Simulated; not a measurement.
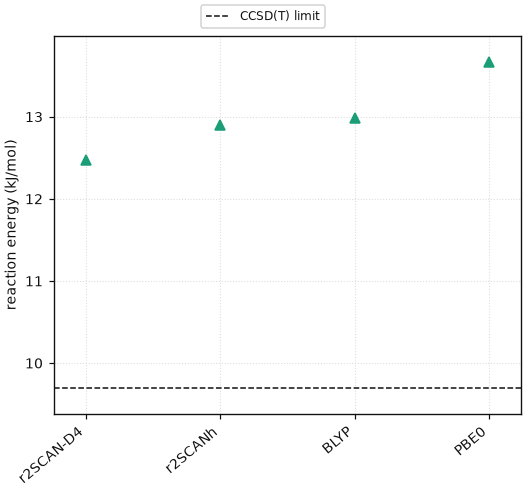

Electronic reaction energy of SiHBr ([SiH]Br) [singlet] + BSiH₃OClF (O[SiH2]B(F)Cl) → SiHCl ([SiH]Cl) [singlet] + BSiH₃OBrF (O[SiH2]B(F)Br) (SMILES in brackets) at several levels (functionals in def2-TZVPP unless a basis is named), isolated molecules at PBE0-D4 triple-zeta geometries, minima by their frequencies, no zero-point or thermal terms. The line is frozen-core CCSD(T) at the basis limit (MP2 extrapolated from triple and quadruple zeta, plus CCSD(T) less MP2 in a smaller set). No dispersion term is added to r2SCANh, BLYP and PBE0.

Q: What range do the values span, the line included?

A: From 9.7 kJ/mol (CCSD(T) limit) to 13.7 kJ/mol (PBE0).

Q: Which level comes closest to the line (CCSD(T) limit), and which misses most?

A: Closest r2SCAN-D4 (12.5 kJ/mol), against 9.7 kJ/mol; farthest PBE0 (13.7 kJ/mol).

Note: no scalar relativity up to krypton; outer-core shells are correlated without core-valence functions, which makes the correlated values less sure; one conformer of each flexible molecule.
